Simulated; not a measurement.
# Layer-resolved density of states of C/Al(100)

The density of states of C/Al(100), projected onto the atoms of each layer (PBE, 6 × 6 k-points in the plane). Symbols along the top name the layers, the dashed line is the Fermi level. The brightest or darkest 1 % of values share one colour.

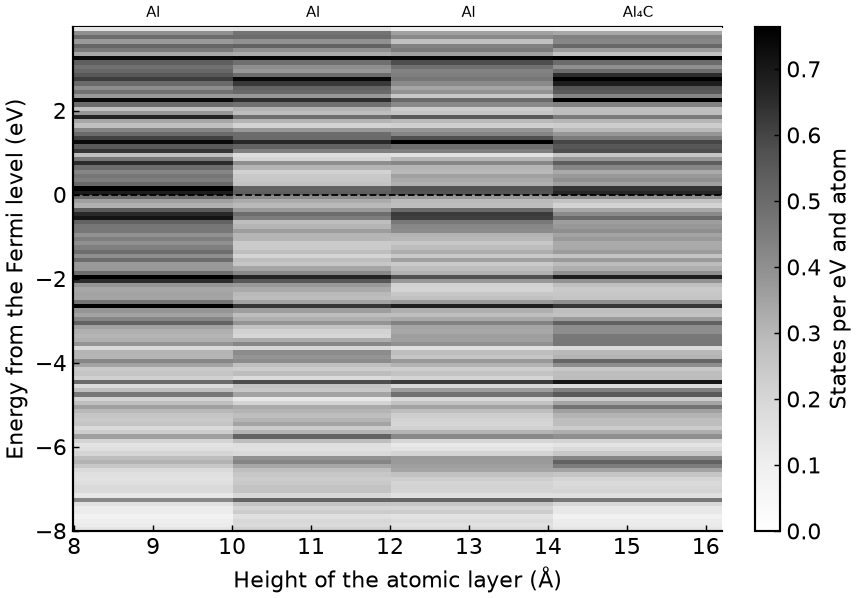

Within 1 eV of the Fermi level the Al layer at 9.0 Å has the most states, 0.51 per eV and atom, and the Al layer at 11.0 Å the fewest, 0.34. There is one C atom to 32.8 Å² of surface. C sits on the upper face alone, in hollows; whether it would rather sit elsewhere isn't told here. The lower face is bare.

Values given without a source come from calculations.

Run time: 76 s on 2 threads of Arm Neoverse V2, shared host (relaxation of atoms and DOS, PBE, Al16C, 17 atoms, k-mesh 6×6×1, cutoff 420 eV).
